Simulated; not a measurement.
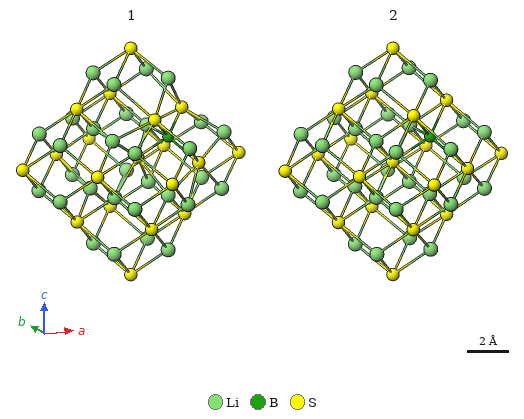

Two geometries of a defect cell of composition Li63BS32 (cell charge +2), drawn at one scale. One is the start of a relaxation, the other its converged end. A ball-and-stick model of the atoms within 5.8 Å of the atom that moves most (axes of the cell of the calculation (origin shifted)), seen slightly off an axis.

Level of theory: DFT, PBEsol, PAW, plane waves. (plane-wave cutoff 420 eV; k-point mesh 1 × 1 × 1; mesh shifted by (0.25, 0.25, 0.25); no spin polarisation; atoms relaxed in a fixed cell; force threshold 0.03 eV/Å; at most 80 steps)

Which of the two is the end point?

Structure 1 is the relaxed one. Over 5 geometry steps the energy falls by 3.817 eV per cell of the calculation. The largest force component goes from 1.7 to 0.026 eV/Å. The largest moves, 0.46 Å, are those of S atoms. By element the largest moves are S 0.46 Å, Li 0.22 Å, B 0.01 Å. The cell stays as it was. Near-neighbour distances that change, for instance: Li–S 2.466 → 3.106 Å, B–S 2.454 → 1.998 Å, Li–S 2.407 → 2.649 Å, Li–S 2.429 → 2.646 Å. Bond angles that change, for instance: S–Li–S 110.6° → 85.2°, S–Li–S 108.9° → 85.3°, Li–S–Li 178.6° → 159.6°. Cost: 5 s on 1 × NVIDIA GB200 with 8 threads of Arm Neoverse-V2, peak memory 1.9 GiB.

Limits of the set-up: the cell is charged, on a uniform background, and energies carry no finite-size correction.
